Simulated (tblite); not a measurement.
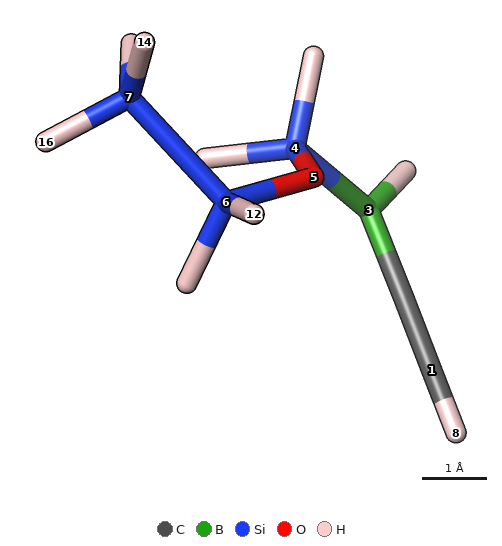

*The starting structure (stick view, seen at a tilt; atoms are numbered from 1 in the order of the input).*

Geometry relaxation, with input and output: C2H9BOSi3 (part 1 of 4)

System: C2H9BOSi3.
Method: GFN2-xTB geometry optimisation, gas phase (tblite 0.8.0).

It belongs to a series of runs on one base structure; here: H on B replaced by ethynyl.

**The input**
```
{"job": {"kind": "relax", "xc": "GFN2-xTB", "basis": "xTB"}, "charge": 0, "multiplicity": 1}
C      3.660100     0.824000     1.758100
C      3.167100     0.262100     0.794200
B      2.560800    -0.483700    -0.412300
Si     0.651400    -0.315200    -0.852600
O      0.017300     1.153400    -0.320000
Si    -1.427400     1.042600     0.550900
Si    -3.054500    -0.011100    -0.556200
H      4.091900     1.320400     2.600400
H      3.326000    -0.845000    -1.262300
H      0.535900    -0.393700    -2.322600
H     -0.051000    -1.514300    -0.347900
H     -1.914000     2.411500     0.773500
H     -1.236400     0.447100     1.890600
H     -3.865500     0.974000    -1.304900
H     -2.552800    -0.986900    -1.501000
H     -3.916500    -0.608800     0.500800
```

The first line tells a small driver script what to run in tblite; the rest is the geometry in Å.

Run on 1 CPU thread, shared host.

Launched with:
```bash
OMP_NUM_THREADS=1 python <driver script> task.json out
```

**Log**
```
step      E/eV     max force
  0    -526.17171    2.000
  1    -526.32456    1.411
  2    -526.43804    3.413
  3    -526.50847    2.997
  4    -526.57205    0.646
  5    -526.61835    0.483
  6    -526.65831    0.728
  7    -526.68496    0.590
  8    -526.71956    0.431
  9    -526.74669    0.345
 10    -526.76889    0.396
 11    -526.78290    0.268
 12    -526.79491    0.277
 13    -526.80689    0.298
 14    -526.81693    0.256
 15    -526.82377    0.179
 16    -526.82819    0.141
 17    -526.83147    0.152
 18    -526.83512    0.175
 19    -526.83970    0.173
 20    -526.84425    0.163
 21    -526.84809    0.164
 22    -526.85171    0.168
 23    -526.85608    0.181
 24    -526.86099    0.159
 25    -526.86492    0.138
 26    -526.86732    0.122
 27    -526.86904    0.104
 28    -526.87107    0.138
 29    -526.87365    0.155
 30    -526.87621    0.124
 31    -526.87833    0.126
 32    -526.88056    0.149
 33    -526.88336    0.145
 34    -526.88618    0.162
 35    -526.88840    0.113
 36    -526.89000    0.108
 37    -526.89140    0.101
 38    -526.89306    0.132
 39    -526.89519    0.160
 40    -526.89749    0.129
 41    -526.89936    0.112
 42    -526.90049    0.090
 43    -526.90113    0.087
 44    -526.90184    0.092
 45    -526.90267    0.075
 46    -526.90367    0.096
 47    -526.90455    0.114
 48    -526.90551    0.095
 49    -526.90615    0.053
 50    -526.90653    0.041
 51    -526.90677    0.043
 52    -526.90702    0.042
 53    -526.90730    0.038
 54    -526.90755    0.035
 55    -526.90770    0.026
 56    -526.90776    0.019
 57    -526.90781    0.017
 58    -526.90786    0.018
 59    -526.90794    0.026
 60    -526.90804    0.030
 61    -526.90815    0.028
 62    -526.90825    0.021
 63    -526.90832    0.021
 64    -526.90841    0.032
 65    -526.90852    0.038
 66    -526.90864    0.035
 67    -526.90874    0.024
 68    -526.90880    0.016
 69    -526.90884    0.013
 70    -526.90888    0.017
 71    -526.90895    0.022
 72    -526.90904    0.026
 73    -526.90914    0.021
 74    -526.90921    0.019
 75    -526.90926    0.022
 76    -526.90934    0.022
 77    -526.90948    0.030
 78    -526.90973    0.039
 79    -526.91014    0.044
 80    -526.91058    0.049
 81    -526.91091    0.040
 82    -526.91114    0.026
 83    -526.91132    0.031
 84    -526.91156    0.034
 85    -526.91181    0.039
 86    -526.91213    0.028
 87    -526.91235    0.033
 88    -526.91253    0.032
 89    -526.91274    0.032
 90    -526.91299    0.063
 91    -526.91322    0.040
 92    -526.91353    0.029
 93    -526.91377    0.032
 94    -526.91400    0.038
 95    -526.91418    0.047
 96    -526.91435    0.040
 97    -526.91454    0.036
 98    -526.91474    0.027
 99    -526.91490    0.023
100    -526.91499    0.034
101    -526.91504    0.025
102    -526.91510    0.021
103    -526.91518    0.022
104    -526.91533    0.024
105    -526.91541    0.021
106    -526.91546    0.027
107    -526.91548    0.055
108    -526.91552    0.028
109    -526.91560    0.021
110    -526.91566    0.030
111    -526.91574    0.022
112    -526.91578    0.019
113    -526.91581    0.015
114    -526.91585    0.049
115    -526.91594    0.047
116    -526.91605    0.080
117    -526.91623    0.102
118    -526.91667    0.033
119    -526.91681    0.046
120    -526.91702    0.026
121    -526.91740    0.034
122    -526.91783    0.052
123    -526.91822    0.076
124    -526.91853    0.149
125    -526.91944    0.102
126    -526.92023    0.129
127    -526.92146    0.068
128    -526.92200    0.119
129    -526.92301    0.193
130    -526.92368    0.104
131    -526.92438    0.050
132    -526.92493    0.058
133    -526.92585    0.081
134    -526.92661    0.074
135    -526.92717    0.085
136    -526.92783    0.076
137    -526.92836    0.060
138    -526.92877    0.061
139    -526.92909    0.039
140    -526.92929    0.045
141    -526.92951    0.041
142    -526.92975    0.052
143    -526.93001    0.058
144    -526.93024    0.057
145    -526.93039    0.032
146    -526.93048    0.019
147    -526.93052    0.014
148    -526.93055    0.016
149    -526.93057    0.014
150    -526.93060    0.013
151    -526.93063    0.019
152    -526.93065    0.020
153    -526.93067    0.015
154    -526.93069    0.012
155    -526.93072    0.016
156    -526.93075    0.017
157    -526.93080    0.016
158    -526.93085    0.013
159    -526.93088    0.011
160    -526.93092    0.014
161    -526.93094    0.019
162    -526.93097    0.018
163    -526.93099    0.013
164    -526.93101    0.009
```

**Trajectory as extended XYZ (Å, eV, eV/Å), 50 of the 165 frames kept, from step=0 to step=164**
```
16
Properties=species:S:1:pos:R:3:forces:R:3 step=0 energy=-526.17171
C     3.6601    0.8240    1.7581   -0.2980  -0.3580  -0.5580
C     3.1671    0.2621    0.7942    0.0770  -0.3280   0.0340
B     2.5608   -0.4837   -0.4123    0.8450   1.3950   0.5170
Si    0.6514   -0.3152   -0.8526    0.9510   0.3610   0.0280
O     0.0173    1.1534   -0.3200   -1.0760  -1.6110   0.4970
Si   -1.4274    1.0426    0.5509    0.9780   0.9870   0.2020
Si   -3.0545   -0.0111   -0.5562   -0.8370  -0.0510  -0.0770
H     4.0919    1.3204    2.6004   -0.2730  -0.2420  -0.4970
H     3.3260   -0.8450   -1.2623   -0.3730  -0.0890   0.5840
H     0.5359   -0.3937   -2.3226   -0.3920   0.2420   0.0830
H    -0.0510   -1.5143   -0.3479   -0.2640   0.1160   0.0000
H    -1.9140    2.4115    0.7735    0.4610   0.1010  -0.0050
H    -1.2364    0.4471    1.8906    0.3040   0.1080  -0.1900
H    -3.8655    0.9740   -1.3049   -0.0270  -0.2830   0.0640
H    -2.5528   -0.9869   -1.5010   -0.1370  -0.3390  -0.2140
H    -3.9165   -0.6088    0.5008    0.0610  -0.0090  -0.4680
16
Properties=species:S:1:pos:R:3:forces:R:3 step=3 energy=-526.50847
C     3.6464    0.8059    1.7334    1.1860   1.3940   2.3730
C     3.1797    0.2409    0.8035   -0.7660  -1.1470  -1.7980
B     2.6087   -0.3859   -0.4002   -0.2710   0.0590  -0.4910
Si    0.7229   -0.3089   -0.8512   -0.1260  -0.5190  -0.1250
O    -0.0422    1.0346   -0.2923    0.3810  -0.1620  -0.1420
Si   -1.4046    1.0900    0.5682   -1.0760  -0.5020   0.1710
Si   -3.0835   -0.0082   -0.5553    0.5910   0.0470  -0.0580
H     4.0701    1.3019    2.5623   -0.0600  -0.0240  -0.0350
H     3.3012   -0.8533   -1.2141    0.2520  -0.1620   0.0570
H     0.5029   -0.3705   -2.3134   -0.1720   0.2070   0.1010
H    -0.0630   -1.4947   -0.3522    0.2560   0.2650  -0.1210
H    -1.8724    2.4358    0.7745    0.3630   0.6250   0.0440
H    -1.2076    0.4580    1.8763    0.2510   0.0920   0.0780
H    -3.8760    0.9555   -1.3056   -0.2590  -0.0100  -0.1500
H    -2.5701   -1.0093   -1.5124   -0.2720   0.0620   0.1420
H    -3.9201   -0.6154    0.4671   -0.2790  -0.2260  -0.0460
16
Properties=species:S:1:pos:R:3:forces:R:3 step=7 energy=-526.68496
C     3.6574    0.8136    1.7578   -0.1700  -0.2500  -0.3790
C     3.1978    0.2265    0.8016    0.1990   0.4350   0.3450
B     2.6177   -0.3351   -0.4412    0.1770  -0.2310   0.0930
Si    0.7347   -0.3435   -0.8670   -0.1850   0.3130  -0.0530
O    -0.0690    0.9554   -0.2681   -0.1720   0.1370   0.1640
Si   -1.4615    1.0854    0.5857    0.2660   0.2350   0.0800
Si   -3.0742   -0.0067   -0.5639   -0.4380  -0.0360  -0.0080
H     4.0723    1.3127    2.5801    0.0510   0.0410   0.1730
H     3.3260   -0.8804   -1.1906    0.2230  -0.0510  -0.0930
H     0.4608   -0.3333   -2.3071   -0.1350   0.0850  -0.1820
H    -0.0442   -1.4736   -0.3638    0.0180  -0.4130   0.0580
H    -1.7948    2.5084    0.7770    0.3690  -0.0940  -0.0600
H    -1.1626    0.4748    1.8847    0.0200   0.0900   0.1150
H    -3.9083    0.9365   -1.3205   -0.0760  -0.0930  -0.0520
H    -2.6095   -1.0209   -1.5075   -0.0600  -0.0780  -0.0410
H    -3.9501   -0.6434    0.4315   -0.0880  -0.0910  -0.1600
16
Properties=species:S:1:pos:R:3:forces:R:3 step=10 energy=-526.76889
C     3.6673    0.8149    1.7727    0.1350   0.1860   0.2200
C     3.2185    0.2545    0.8011   -0.1500  -0.0070  -0.3660
B     2.6468   -0.3312   -0.4550   -0.0470  -0.1400   0.1780
Si    0.7209   -0.3344   -0.8854    0.2070  -0.0500   0.0700
O    -0.1049    0.9175   -0.2309    0.2130   0.1280  -0.1580
Si   -1.4835    1.1051    0.6115   -0.0630  -0.0980   0.0770
Si   -3.1162   -0.0071   -0.5677    0.0700   0.0590   0.1030
H     4.0755    1.3195    2.6097   -0.1170  -0.1810  -0.1600
H     3.3780   -0.9064   -1.1830   -0.0620   0.1310   0.1110
H     0.4059   -0.2891   -2.3270   -0.0590   0.0630   0.0350
H    -0.0187   -1.5142   -0.3689    0.1940  -0.0870  -0.1080
H    -1.6751    2.5547    0.7698    0.1650  -0.1030  -0.0450
H    -1.1267    0.5046    1.9096   -0.1730   0.1220   0.0470
H    -3.9502    0.9101   -1.3438   -0.1110   0.0260  -0.0870
H    -2.6516   -1.0384   -1.5069   -0.0120   0.0660   0.0380
H    -3.9937   -0.6835    0.3827   -0.1910  -0.1140   0.0450
16
Properties=species:S:1:pos:R:3:forces:R:3 step=13 energy=-526.80689
C     3.6717    0.8196    1.7710   -0.1120  -0.0780  -0.2650
C     3.2195    0.2860    0.7824    0.0290   0.0340   0.1310
B     2.6500   -0.3581   -0.4375   -0.1080   0.1260  -0.0980
Si    0.7291   -0.3312   -0.8851    0.0110  -0.1000  -0.0150
O    -0.0953    0.9303   -0.2328    0.0010  -0.1650  -0.0030
Si   -1.4833    1.1008    0.6216    0.1560  -0.0830  -0.2130
Si   -3.1361   -0.0020   -0.5562   -0.0470  -0.0010   0.0390
H     4.0681    1.3049    2.6140    0.0160   0.0010   0.0720
H     3.3953   -0.8999   -1.1718   -0.0600   0.0090   0.0930
H     0.3802   -0.2654   -2.3298    0.0470   0.0350   0.2190
H     0.0190   -1.5490   -0.3847    0.1690   0.1030  -0.1250
H    -1.6066    2.5538    0.7597    0.0440  -0.0010  -0.0270
H    -1.1401    0.5311    1.9314   -0.1230   0.0250   0.0760
H    -3.9779    0.9012   -1.3616    0.0190  -0.0520   0.0660
H    -2.6673   -1.0340   -1.5003    0.0010   0.1120   0.0850
H    -4.0341   -0.7116    0.3683   -0.0430   0.0330  -0.0350
16
Properties=species:S:1:pos:R:3:forces:R:3 step=17 energy=-526.83147
C     3.6705    0.8269    1.7590    0.0290   0.0740   0.1210
C     3.2150    0.2995    0.7726   -0.0760  -0.0100  -0.0300
B     2.6461   -0.3416   -0.4443    0.0820   0.0570  -0.0390
Si    0.7453   -0.3419   -0.8901    0.0240  -0.0120  -0.0120
O    -0.0911    0.8958   -0.2299    0.0250   0.0010   0.0600
Si   -1.4711    1.0943    0.6104   -0.0960   0.0160   0.0740
Si   -3.1569    0.0033   -0.5409    0.0360   0.0200   0.0370
H     4.0611    1.2904    2.6193    0.0050  -0.0070  -0.0050
H     3.3990   -0.9007   -1.1473    0.0190  -0.0550  -0.0560
H     0.3649   -0.2391   -2.3044    0.0300   0.0030  -0.1320
H     0.0678   -1.5635   -0.4138    0.0130  -0.1510  -0.0070
H    -1.5438    2.5547    0.7458   -0.0030  -0.0490  -0.0720
H    -1.1657    0.5564    1.9506   -0.1070   0.0040  -0.0500
H    -3.9977    0.8859   -1.3627   -0.0110   0.0350   0.0560
H    -2.6801   -1.0180   -1.4845    0.0520   0.0180   0.0160
H    -4.0708   -0.7259    0.3489   -0.0250   0.0540   0.0390
16
Properties=species:S:1:pos:R:3:forces:R:3 step=20 energy=-526.84425
C     3.6676    0.8388    1.7610   -0.0320  -0.0230   0.0170
C     3.2030    0.3139    0.7753    0.0490   0.0350  -0.0740
B     2.6581   -0.3191   -0.4630    0.0360  -0.0610   0.0960
Si    0.7497   -0.3504   -0.9001    0.1020  -0.0700   0.0060
O    -0.0875    0.8692   -0.2099    0.0050  -0.0550   0.0470
Si   -1.4749    1.0933    0.6097   -0.0790  -0.0730   0.0220
Si   -3.1692    0.0090   -0.5248    0.0750   0.0050  -0.0200
H     4.0619    1.2850    2.6308   -0.0400  -0.0170  -0.0620
H     3.4091   -0.9154   -1.1463   -0.0270   0.0810   0.0290
H     0.3650   -0.2222   -2.3116    0.0080  -0.0170  -0.1150
H     0.1056   -1.6043   -0.4359    0.0470  -0.0020  -0.0490
H    -1.5045    2.5467    0.7200   -0.0520   0.1460  -0.0520
H    -1.2070    0.5716    1.9566   -0.0570  -0.0480   0.0540
H    -4.0106    0.8821   -1.3472   -0.0500   0.1080   0.0020
H    -2.6764   -1.0017   -1.4689    0.0500  -0.0230  -0.0040
H    -4.0978   -0.7201    0.3430   -0.0340   0.0130   0.1030
16
Properties=species:S:1:pos:R:3:forces:R:3 step=23 energy=-526.85608
C     3.6579    0.8450    1.7616   -0.0490  -0.0690  -0.0770
C     3.1977    0.3294    0.7692    0.1350   0.0530   0.0160
B     2.6676   -0.3108   -0.4651   -0.0990  -0.0980  -0.0030
Si    0.7651   -0.3640   -0.9084   -0.0930   0.0430  -0.0760
O    -0.0790    0.8407   -0.1891   -0.0590  -0.1640   0.0500
Si   -1.4799    1.0857    0.6090    0.1010   0.1100   0.0040
Si   -3.1714    0.0137   -0.5140   -0.1540  -0.0240  -0.0650
H     4.0573    1.2786    2.6306   -0.0040   0.0600   0.0690
H     3.4093   -0.9136   -1.1454    0.0870   0.0490  -0.0030
H     0.3781   -0.2183   -2.3302    0.0470  -0.0330   0.0900
H     0.1419   -1.6380   -0.4623    0.0410   0.0520  -0.0650
H    -1.4979    2.5482    0.6885   -0.0390   0.0130  -0.0340
H    -1.2604    0.5727    1.9663    0.0010  -0.0290   0.0690
H    -4.0201    0.8983   -1.3263    0.0180   0.0280   0.0280
H    -2.6575   -0.9881   -1.4558   -0.0110  -0.0380  -0.0070
H    -4.1163   -0.7031    0.3600    0.0760   0.0450   0.0020
16
Properties=species:S:1:pos:R:3:forces:R:3 step=27 energy=-526.86904
C     3.6482    0.8487    1.7656    0.0370   0.0230   0.0090
C     3.2129    0.3500    0.7540   -0.0160  -0.0360  -0.0170
B     2.6738   -0.3091   -0.4706    0.0570  -0.0080   0.0080
Si    0.7740   -0.3774   -0.9286    0.0340  -0.0210   0.0720
O    -0.0888    0.7686   -0.1494   -0.0340   0.0020   0.0210
Si   -1.4870    1.0939    0.6179   -0.0690  -0.0550   0.0110
Si   -3.1927    0.0200   -0.5105    0.0820   0.0590   0.0250
H     4.0469    1.2800    2.6398   -0.0500   0.0030  -0.0270
H     3.4321   -0.9072   -1.1394    0.0340   0.0340  -0.0120
H     0.3876   -0.2091   -2.3415    0.0090   0.0060   0.0050
H     0.1922   -1.6720   -0.5069   -0.0220  -0.0400  -0.0600
H    -1.4737    2.5622    0.6471   -0.0150  -0.0750   0.0000
H    -1.3097    0.5790    1.9879    0.0050   0.0780  -0.0300
H    -4.0385    0.9180   -1.3059   -0.0010   0.0170  -0.0320
H    -2.6519   -0.9829   -1.4415   -0.0880   0.0170   0.0160
H    -4.1332   -0.6863    0.3708    0.0380  -0.0050   0.0120
16
Properties=species:S:1:pos:R:3:forces:R:3 step=30 energy=-526.87621
C     3.6473    0.8561    1.7627    0.0090   0.0110  -0.0090
C     3.2229    0.3640    0.7431   -0.0330  -0.0260   0.0320
B     2.6900   -0.3047   -0.4789    0.0520   0.0170   0.0240
Si    0.7865   -0.3910   -0.9319    0.0640  -0.0620   0.0530
O    -0.1055    0.7005   -0.1113    0.0600   0.0120  -0.0050
Si   -1.5003    1.0926    0.6257    0.0080  -0.1170  -0.0400
Si   -3.2054    0.0390   -0.4995   -0.0430  -0.0180  -0.0390
H     4.0273    1.2815    2.6476   -0.0270   0.0150  -0.0240
H     3.4641   -0.8979   -1.1342   -0.0140   0.0240  -0.0460
H     0.3933   -0.1925   -2.3386    0.0130   0.0310  -0.0100
H     0.2374   -1.7144   -0.5628   -0.0390  -0.0470  -0.0270
H    -1.4386    2.5519    0.6115   -0.0350   0.0850   0.0110
H    -1.3510    0.6109    2.0033    0.0150   0.0400   0.0850
H    -4.0566    0.9300   -1.2972    0.0130   0.0290  -0.0260
H    -2.6744   -0.9719   -1.4236   -0.0520   0.0040  -0.0300
H    -4.1444   -0.6775    0.3727    0.0090   0.0020   0.0510
```

Timing: the GFN2-xTB geometry optimisation behind this (16 atoms in its input) took 1.4 s of wall time on one thread of Arm Neoverse V1, with a peak memory of 0.18 GiB. The machine was shared, so the time is rough.
